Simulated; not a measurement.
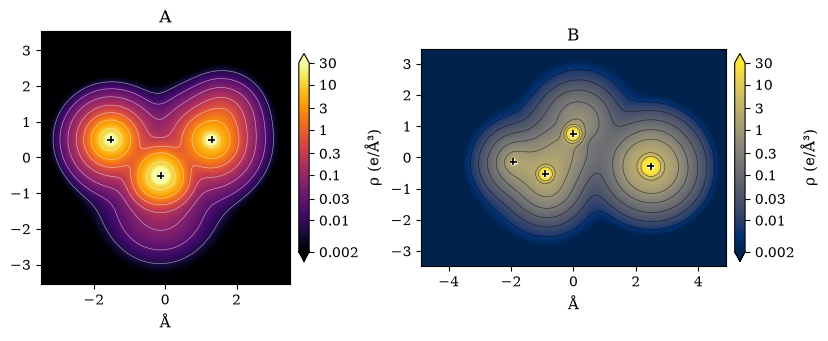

The total electron density of 2 systems, each on a plane through atoms (crosses mark nuclei in the plane).

Level of theory: RKS PBE0/def2-SVP.

System 1: ClF$_{2}$HOTi, the plane of atoms O2, Ti1 and F6. 

```tsv
atom	x (Å)	y (Å)	z (Å)
Ti	-0.0958	0.0404	-0.0489
O	-0.3706	0.1064	1.6689
H	-0.3574	-0.4324	2.4664
Cl	2.0559	-0.0569	-0.4499
F	-0.7905	1.4468	-0.7803
F	-0.8400	-1.3858	-0.6871
```

System 2: CH$_{5}$B···HCl, the plane of atoms B1, C3 and H5. 

```yaml
atoms:
  - { symbol: B, position_ang: [0.0394, 0.4939, -0.3870] }
  - { symbol: Cl, position_ang: [0.1262, -0.0814, 2.2565] }
  - { symbol: C, position_ang: [1.4392, -0.0061, -0.8674] }
  - { symbol: H, position_ang: [1.5834, -1.0952, -0.8158] }
  - { symbol: H, position_ang: [1.4628, 0.2572, -1.9453] }
  - { symbol: H, position_ang: [2.2958, 0.5072, -0.4067] }
  - { symbol: H, position_ang: [-0.9514, -0.1869, -0.5373] }
  - { symbol: H, position_ang: [-0.1237, 1.6606, -0.0906] }
  - { symbol: H, position_ang: [-0.2708, 1.1210, 2.4892] }
```

Match each panel to its system.

Panel A is system 1, ClF$_{2}$HOTi: the plane holds Ti, O and F. Ti–F (1.73 Å): the density is about 1.1 e/Å³ at the midpoint. Panel B is system 2, CH$_{5}$B···HCl: the plane holds B, Cl, C and H. B1···Cl2 (2.71 Å): the density falls to about 0.13 e/Å³ on the way.

Of two timed runs behind this (PBE0/def2-SVP relaxation; inputs of 6 to 9 atoms), the shorter took 32 s of wall time and the longer 1.9 min, on 1 to 2 threads of Arm Neoverse N1 or Arm Neoverse V2. Launch command of the longer: `dft run input.yaml --threads 2 --pin off --max-ram 3072MiB --backend cpu --events-out ev --progress --plain --runs-dir out`. The hosts were shared, so the times are rough. The program was a development build.
